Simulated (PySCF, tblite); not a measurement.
**CH₆GeN₂OSi+ (doublet): geometry, infrared bands and EPR parameters**

Aim: predict the infrared bands and EPR parameters of CH₆GeN₂OSi+ (doublet) (`N#[C][GeH2][O][SiH2][NH2+]`).

Programs: tblite 0.8.0 and PySCF 2.14.0, with density-fitted response routines of our own. Each step states its level of theory. These are calculated values for one molecule in the gas phase, unless marked as measured. Atoms count from 0, in the outputs and in this text.

### Step 1. The starting structure

12 atoms, charge 1, multiplicity 2; geometry from: force field or distance geometry start.

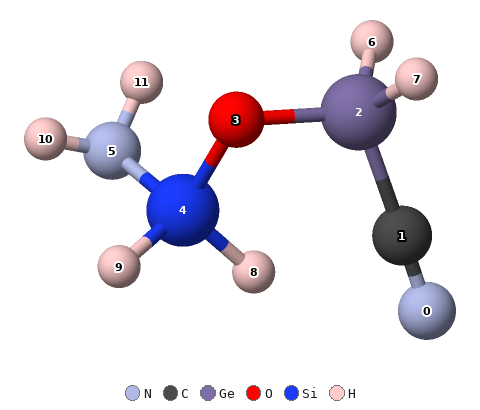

As it starts; nitrogen light blue, carbon dark grey, germanium purple, oxygen red, silicon blue, hydrogen pink, atoms numbered.

### Step 2. Relaxing the molecule with GFN2-xTB

Job settings and geometry (Å):

```
{"job": {"kind": "relax", "xc": "GFN2-xTB", "basis": "xTB"}, "charge": 1, "multiplicity": 2}
N     -2.371100     2.033300     0.268100
C     -2.031700     0.963800    -0.022000
Ge    -1.442300    -0.808700    -0.468700
O      0.036800    -1.217200     0.454100
Si     0.872900     0.262100     0.752200
N      2.232300     0.296400    -0.431700
H     -1.215900    -0.839100    -1.998000
H     -2.503900    -1.865100    -0.040500
H      0.009800     1.413900     0.547800
H      1.422200     0.266100     2.112500
H      3.018600    -0.196300     0.051900
H      1.973500    -0.310000    -1.251700
```

The run is started by

```sh
$ OMP_NUM_THREADS=1 python probes_run.py task.json out
```

One launch serves the whole session: the jobs run in the order shown.

What it wrote:

```text
step      E/eV     max force
  0    -496.72598    2.744
  1    -496.86399    7.786
  2    -497.24995    1.333
  3    -497.32123    0.874
  4    -497.47645    1.304
  5    -497.55308    1.262
  6    -497.66008    0.798
  7    -497.72865    0.791
  8    -497.77598    0.731
  9    -497.82033    0.757
 10    -497.86959    0.987
 11    -497.91155    0.889
 12    -497.96017    0.819
 13    -497.97822    0.887
 14    -498.00248    0.856
 15    -498.01593    0.358
 16    -498.03422    0.362
 17    -498.05747    0.517
 18    -498.08453    0.587
 19    -498.10352    0.351
 20    -498.11652    0.348
 21    -498.12776    0.421
 22    -498.14021    0.466
 23    -498.15129    0.332
 24    -498.15818    0.246
 25    -498.16533    0.255
 26    -498.17375    0.271
 27    -498.18290    0.339
 28    -498.19263    0.319
 29    -498.20093    0.274
 30    -498.20778    0.259
 31    -498.21537    0.229
 32    -498.22289    0.251
 33    -498.23061    0.798
 34    -498.23903    0.361
 35    -498.25046    0.255
 36    -498.25857    0.304
 37    -498.25941    0.188
 38    -498.26038    0.091
 39    -498.26090    0.101
 40    -498.26155    0.084
 41    -498.26281    0.074
 42    -498.26326    0.082
 43    -498.26400    0.079
 44    -498.26457    0.077
 45    -498.26531    0.062
 46    -498.26590    0.067
 47    -498.26639    0.069
 48    -498.26682    0.051
 49    -498.26726    0.064
 50    -498.26773    0.056
 51    -498.26827    0.069
 52    -498.26889    0.074
 53    -498.26952    0.066
 54    -498.27008    0.076
 55    -498.27053    0.056
 56    -498.27094    0.092
 57    -498.27145    0.066
 58    -498.27212    0.068
 59    -498.27260    0.049
 60    -498.27291    0.042
 61    -498.27306    0.076
 62    -498.27319    0.060
 63    -498.27338    0.083
 64    -498.27371    0.049
 65    -498.27413    0.049
 66    -498.27441    0.060
 67    -498.27457    0.091
 68    -498.27474    0.091
 69    -498.27501    0.089
 70    -498.27538    0.056
 71    -498.27571    0.042
 72    -498.27587    0.042
 73    -498.27594    0.054
 74    -498.27601    0.048
 75    -498.27618    0.044
 76    -498.27636    0.032
 77    -498.27647    0.022
 78    -498.27650    0.013
 79    -498.27652    0.012
 80    -498.27654    0.019
 81    -498.27659    0.029
 82    -498.27667    0.030
 83    -498.27674    0.026
 84    -498.27678    0.019
 85    -498.27680    0.017
 86    -498.27682    0.016
 87    -498.27685    0.017
 88    -498.27689    0.019
 89    -498.27693    0.020
 90    -498.27696    0.026
 91    -498.27701    0.018
 92    -498.27709    0.029
 93    -498.27716    0.026
 94    -498.27720    0.016
 95    -498.27723    0.015
 96    -498.27725    0.015
 97    -498.27731    0.022
 98    -498.27742    0.037
 99    -498.27762    0.048
100    -498.27791    0.048
101    -498.27816    0.035
102    -498.27832    0.024
103    -498.27839    0.024
104    -498.27847    0.031
105    -498.27861    0.036
106    -498.27886    0.046
107    -498.27913    0.035
108    -498.27927    0.028
109    -498.27933    0.024
110    -498.27938    0.032
111    -498.27945    0.039
112    -498.27957    0.047
113    -498.27968    0.028
114    -498.27975    0.018
115    -498.27978    0.013
116    -498.27981    0.013
117    -498.27984    0.018
118    -498.27988    0.021
119    -498.27996    0.036
120    -498.28007    0.031
121    -498.28022    0.083
122    -498.28038    0.038
123    -498.28066    0.059
124    -498.28074    0.025
125    -498.28079    0.026
126    -498.28086    0.026
127    -498.28095    0.027
128    -498.28115    0.042
129    -498.28153    0.081
130    -498.28211    0.110
131    -498.28262    0.175
132    -498.28269    0.094
133    -498.28342    0.099
134    -498.28366    0.058
135    -498.28391    0.040
136    -498.28450    0.094
137    -498.28499    0.181
138    -498.28563    0.068
139    -498.28604    0.215
140    -498.28646    0.079
141    -498.28671    0.062
142    -498.28687    0.028
143    -498.28691    0.105
144    -498.28697    0.041
145    -498.28702    0.013
146    -498.28707    0.018
147    -498.28712    0.025
148    -498.28718    0.041
149    -498.28730    0.043
150    -498.28743    0.041
151    -498.28753    0.020
152    -498.28756    0.024
153    -498.28748    0.124
154    -498.28761    0.012
155    -498.28762    0.012
156    -498.28763    0.012
157    -498.28764    0.015
158    -498.28764    0.010
159    -498.28764    0.004
```

Step by step: (not every step is listed)

```tsv
step	energy from step 0 (eV)	largest force (eV/Å)
0	0.0000	2.7437
1	-0.1380	7.7862
2	-0.5240	1.3325
3	-0.5953	0.8742
4	-0.7505	1.3040
5	-0.8271	1.2621
6	-0.9341	0.7980
7	-1.0027	0.7912
8	-1.0500	0.7314
22	-1.4142	0.4657
36	-1.5326	0.3039
50	-1.5417	0.0558
64	-1.5477	0.0494
78	-1.5505	0.0133
92	-1.5511	0.0287
106	-1.5529	0.0459
120	-1.5541	0.0307
134	-1.5577	0.0576
148	-1.5612	0.0411
154	-1.5616	0.0119
155	-1.5616	0.0122
156	-1.5616	0.0121
157	-1.5617	0.0154
158	-1.5617	0.0099
159	-1.5617	0.0045
```

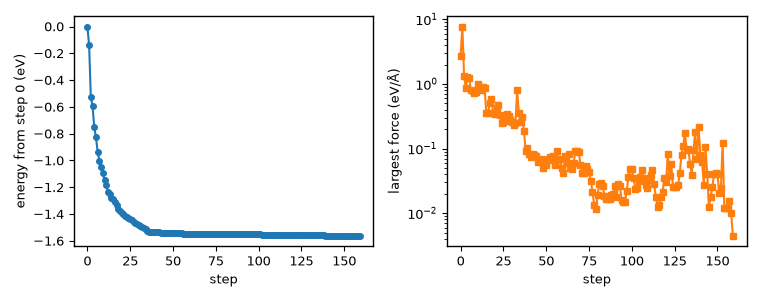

Energy and force, step by step.

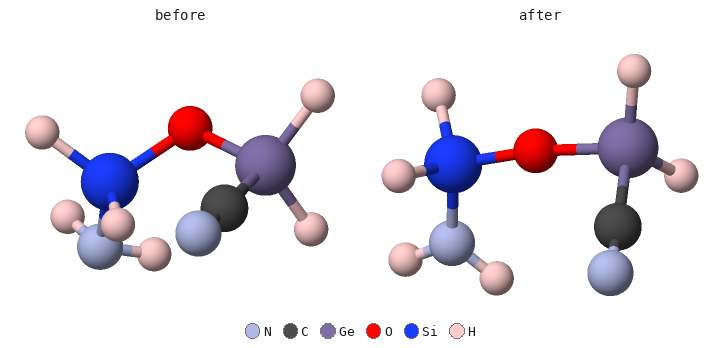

The geometry before (left) and after (right).

Distances of close pairs at the start and the end, largest changes first:

```tsv
bond	before (Å)	after (Å)	change (Å)
O3–Si4	1.725	1.606	-0.120
Si4–N5	1.803	1.715	-0.088
Ge2–H7	1.558	1.495	-0.062
Ge2–H6	1.546	1.499	-0.047
N5–H11	1.052	1.011	-0.042
N5–H10	1.046	1.009	-0.037
C1–Ge2	1.921	1.949	+0.028
Ge2–O3	1.791	1.767	-0.024
```

The end geometry stands in the next job.

### Step 3. Infrared spectrum with GFN2-xTB

Job settings and geometry (Å):

```
{"job": {"kind": "ir", "xc": "GFN2-xTB", "basis": "xTB"}, "charge": 1, "multiplicity": 2}
N     -2.791488     2.020400    -0.937615
C     -2.447887     0.959972    -0.701387
Ge    -1.819871    -0.836576    -0.281612
O     -0.244847    -0.458174     0.423737
Si     1.216718    -0.007161     0.911777
N      2.251754     0.338203    -0.410779
H     -1.531709    -1.562797    -1.561471
H     -2.626348    -1.413901     0.837540
H      1.049813     1.214860     1.719333
H      1.743471    -1.162508     1.660683
H      3.217217     0.610082    -0.301738
H      1.984375     0.296914    -1.384496
```

What it wrote:

```text
mode    cm-1     km/mol
  1      16.2      1.13
  2      51.6      2.86
  3      69.2      4.70
  4     148.9     16.14
  5     206.3     13.35
  6     228.6      6.44
  7     239.0      7.87
  8     310.3      6.09
  9     325.9      5.97
 10     378.5      5.28
 11     423.3     23.86
 12     455.8    136.03
 13     483.8     93.70
 14     530.0    124.14
 15     553.4      5.73
 16     575.7      1.77
 17     585.8      2.66
 18     630.8     13.49
 19     711.8    104.28
 20     723.4     68.95
 21     865.5      9.45
 22     966.6     74.60
 23    1432.5     74.62
 24    1968.2     44.44
 25    2037.5    185.08
 26    2049.7      0.73
 27    2106.4     47.66
 28    2346.9    241.17
 29    3427.7    160.86
 30    3474.0     67.64
```

Which atoms move in the most intense modes:

```tsv
cm⁻¹	km/mol	atoms
456	136.0	H10 15 %, H6 15 %, H7 14 %, N5 11 %
484	93.7	H7 24 %, H6 21 %, H10 15 %
530	124.1	H8 34 %, H9 31 %, H10 14 %, H11 11 %
712	104.3	H6 47 %, H7 44 %
1432	74.6	H10 45 %, H11 43 %, N5 11 %
2038	185.1	H7 71 %, H6 27 %
2347	241.2	C1 56 %, N0 44 %
3428	160.9	H11 73 %, H10 22 %
```

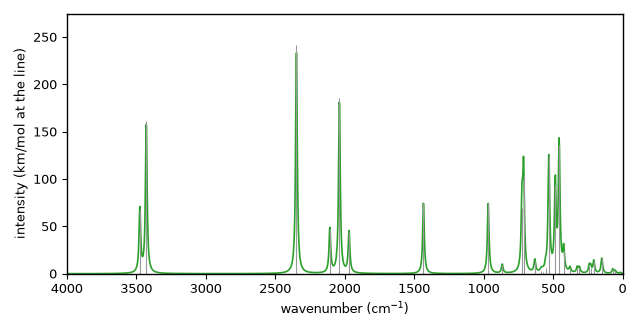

The infrared spectrum from these modes, unscaled. Lines are broadened to a width of 14 cm⁻¹ (Lorentzian).

### Step 4. g tensor and hyperfine couplings: B3LYP/def2-TZVP-core+pcH-1

Same as in step 3 but for these lines:

```diff
@@ -1,2 +1,2 @@
-{"job": {"kind": "ir", "xc": "GFN2-xTB", "basis": "xTB"}, "charge": 1, "multiplicity": 2}
+{"job": {"kind": "epr", "basis": "pcH-1"}, "charge": 1, "multiplicity": 2}
 N     -2.791488     2.020400    -0.937615
```

With the program's defaults for keys left out, this is: UKS B3LYP, def2-TZVP-core on Ge, pcH-1 on C H N O Si, non-relativistic, mean-field spin-orbit, GIAO.

What it wrote:

```text
UKS, coarse grid
  cycle   1  E = -2592.50913058  |g| = 1.50e+00
  cycle   2  E = -2591.42227905  |g| = 1.87e+00
  cycle   3  E = -2592.38482535  |g| = 9.56e-01
  cycle   4  E = -2592.72440280  |g| = 2.95e-01
  cycle   5  E = -2592.73667529  |g| = 1.89e-01
  cycle   6  E = -2592.75035494  |g| = 7.14e-02
  cycle   7  E = -2592.75187546  |g| = 3.44e-02
  cycle   8  E = -2592.75242906  |g| = 7.93e-03
  cycle   9  E = -2592.75245651  |g| = 2.97e-03
  cycle  10  E = -2592.75246032  |g| = 1.30e-03
  cycle  11  E = -2592.75246294  |g| = 5.74e-04
UKS, final grid
  cycle   1  E = -2592.75239134  |g| = 1.13e-03
  cycle   2  E = -2592.75238632  |g| = 3.47e-03
  cycle   3  E = -2592.75239202  |g| = 1.97e-04
  cycle   4  E = -2592.75239204  |g| = 9.94e-05
  cycle   5  E = -2592.75239205  |g| = 4.67e-05
  cycle   6  E = -2592.75239205  |g| = 2.92e-05
E = -2592.75239205 Eh   <S^2> = 0.7571 (exact 0.7500)
g shifts (ppm)      1          2          3
  rmc          -186       -186       -186
  gc              1         61         45
  oz_so         138       2838       4878
  total         -48       2713       4737
hyperfine (MHz)  atom isotope    a_iso     a_fc   dipolar eigenvalues
    0   14N       1.02       1.02     -0.73     -0.71      1.44
    1   13C       1.78       1.78     -1.53     -1.46      2.99
    2  73Ge       1.45       1.49     -0.12     -0.00      0.12
    3   17O      -3.44      -3.05    -23.64     11.34     12.30
    4  29Si     121.93     122.12     -6.17      0.96      5.21
    5   14N      22.86      22.78    -31.21    -30.99     62.20
    6    1H       6.45       6.45     -0.97     -0.70      1.67
    7    1H      -0.02      -0.02     -0.78     -0.72      1.50
    8    1H     348.01     348.01     -5.12     -2.73      7.86
    9    1H     348.95     348.95     -5.09     -2.76      7.85
   10    1H     -44.20     -44.28    -35.91     -8.60     44.50
   11    1H     -46.59     -46.67    -36.19     -8.44     44.63
```

Wall time 2.4 min (1 thread of Arm Neoverse V2, shared host); peak memory 1.1 GiB.

Principal g values 2.00227, 2.00503, 2.00706; g(iso) = 2.00479, against 2.00232 for a free electron.

Hyperfine couplings; where a row names several nuclei, a(iso) is their mean (it holds for fast rotation or exchange) and the dipolar term the largest among them:

```tsv
nuclei	isotope	a(iso) (MHz)	a(iso) (G, at g = 2.0023)	largest dipolar term (MHz)
H8, H9	1H	348.5	124.3	7.9
Si4	29Si	121.9	43.5	-6.2
H10, H11	1H	-45.4	-16.2	44.6
N5	14N	22.9	8.2	62.2
O3	17O	-3.4	-1.2	-23.6
H6, H7	1H	3.2	1.1	1.7
C1	13C	1.8	0.6	3.0
Ge2	73Ge	1.5	0.5	0.1
N0	14N	1.0	0.4	1.4
```

Mulliken spin populations:

```tsv
atom	value (e)
N0	0.01
C1	0.01
Ge2	0.00
O3	0.07
Si4	-0.08
N5	0.68
H6	0.00
H7	0.00
H8	0.18
H9	0.18
H10	-0.02
H11	-0.02
```

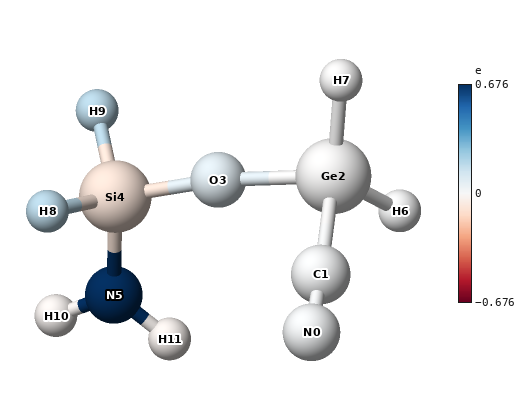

Mulliken spin populations, as colours on the atoms.

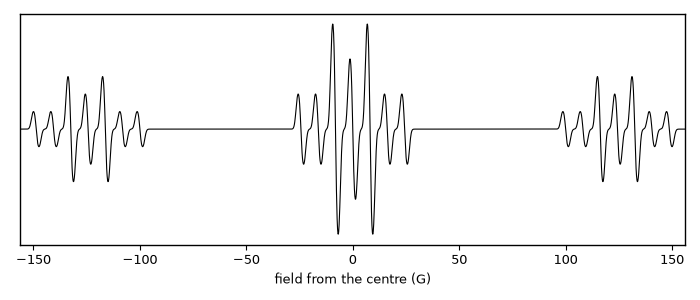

First-order isotropic spectrum (first derivative, main isotopes with spin only, couplings over 0.8 MHz, Gaussian width 0.8 G; couplings of the frozen geometry, rotation of groups not averaged beyond the rows shown).

Orbitals, density, ELF and potential are computed afterwards from the orbital file.

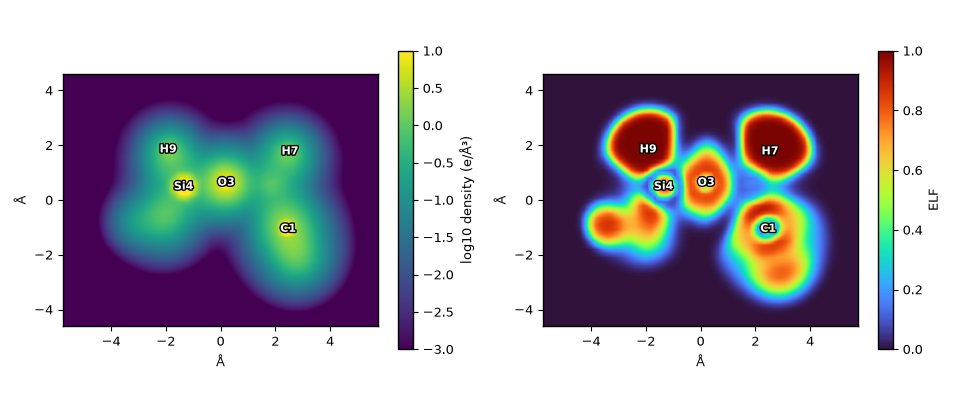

Density (left) and ELF (right) in a plane through or near 5 of the atoms.

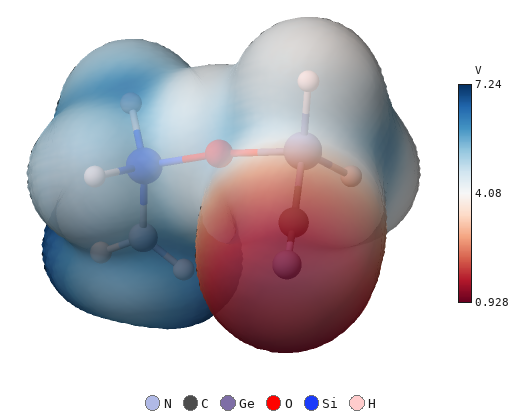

The potential that a unit positive charge feels on the 0.002 e/bohr³ surface, from 0.93 V near N0 to 7.24 V near H10.

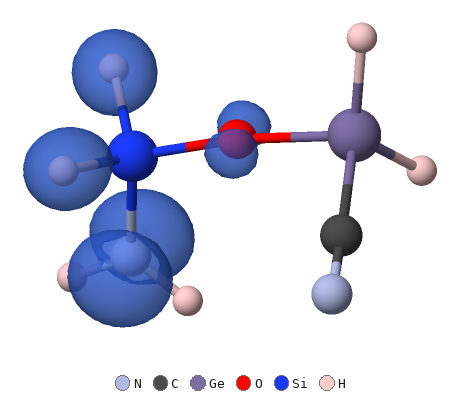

Spin density at ±0.05 e/Å³ (alpha excess blue, beta excess red).

### Step 5. What came out

| quantity | value |
| --- | --- |
| strongest single infrared mode (GFN2-xTB) | 2347 cm⁻¹, 241 km/mol |
| zero-point energy (GFN2-xTB) | 40.5 kcal/mol |
| g(iso) (B3LYP) | 2.00479 |
| ⟨S²⟩ | 0.757 (exact 0.75) |
| largest a(iso) (averaged by class) | 1H on H8, H9, 348.5 MHz |

**Reading.** Over 159 steps the energy fell by 1.562 eV; of the close pairs, O3–Si4 changed most, 1.725 to 1.606 Å. The frame itself reshapes: Ge2···Si4 goes from 2.83 to 3.37 Å. All 30 modes are real, so the xTB geometry is a minimum. The strongest single mode, at 2347 cm⁻¹, moves mainly C1 and N0. GFN2-xTB is a fitted tight-binding method: band positions and strengths are rough. Its intensities can rank the bands wrongly. N5 carries the largest spin population, 0.68 e. The isotropic g lies 2.5 ppt above the free-electron value. The hyperfine terms hold no scalar relativity, which the heavier nuclei need. These values are for one conformer; the search (at its own cheap level) found 2 more, at 0.02, 0.37 kcal/mol (those within 0.05 may be mirror or relabelled copies), and measured spectra average over such forms.
